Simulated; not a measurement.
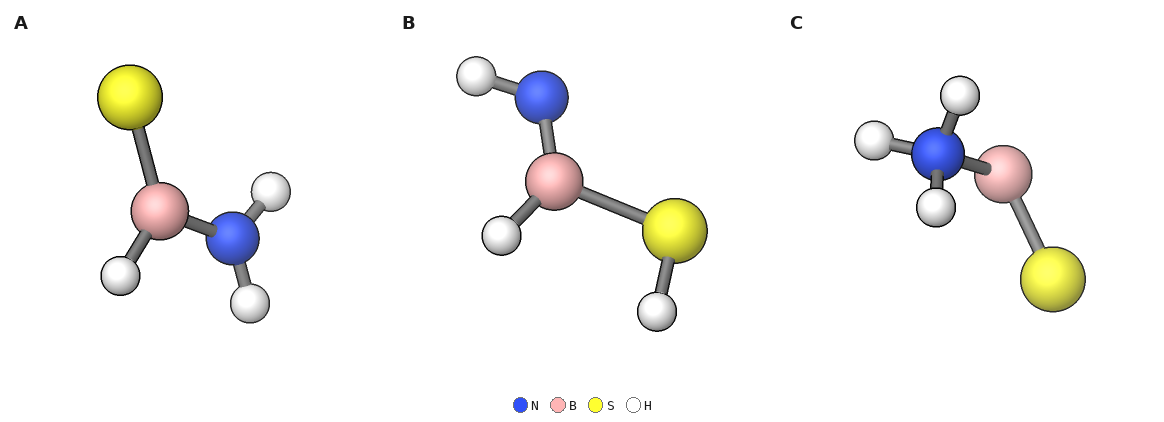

3 stationary structures of one formula. The species has charge −1 and is a spin singlet. Geometries: PBE-D4/def2-SVPD. Electronic energies: PBE-D4/def2-SVPD, without zero-point energy. No frequency run is at hand to confirm each as a minimum.

Which is lowest in energy, and by how much?

A is lowest (Cs); B lies 25.4 kcal/mol above it (Cs), C lies 76.1 kcal/mol above it (Cs).

Cost: 3 timed runs behind this (inputs of 6 atoms) needed 9 to 22 s of wall time each, on 2 threads of Arm Neoverse V2. The hosts were shared, so the times are rough. The program was a development build.
